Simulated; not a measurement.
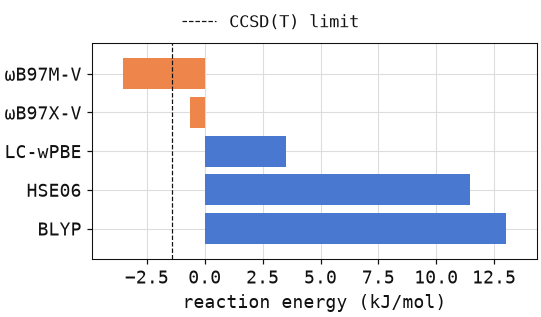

Electronic reaction energy of B₂SiH₆ (B[SiH2]B) + CH₄S (CS) → CH₇BSSi (B[SiH2]CS) + BH₃ (B) (SMILES in brackets) at several levels (functionals in def2-TZVPP unless a basis is named), isolated molecules at PBE0-D4 triple-zeta geometries, minima by their frequencies, no zero-point or thermal terms. The line is frozen-core CCSD(T) at the basis limit (MP2 extrapolated from triple and quadruple zeta, plus CCSD(T) less MP2 in a smaller set). No dispersion term is added to LC-wPBE, HSE06 and BLYP.

What do zero-point energy and temperature add?

Zero-point change −8.2 kJ/mol; at 298.15 K and 1 bar the CCSD(T) limit plus thermal terms gives an enthalpy of reaction of −7.7 and a free energy of −3.7 kJ/mol (harmonic PBE0-D4 modes, ideal gas).

What range do the values span, the line included?

From −3.5 kJ/mol (ωB97M-V) to 13.0 kJ/mol (BLYP).

Note: one conformer of each flexible molecule.
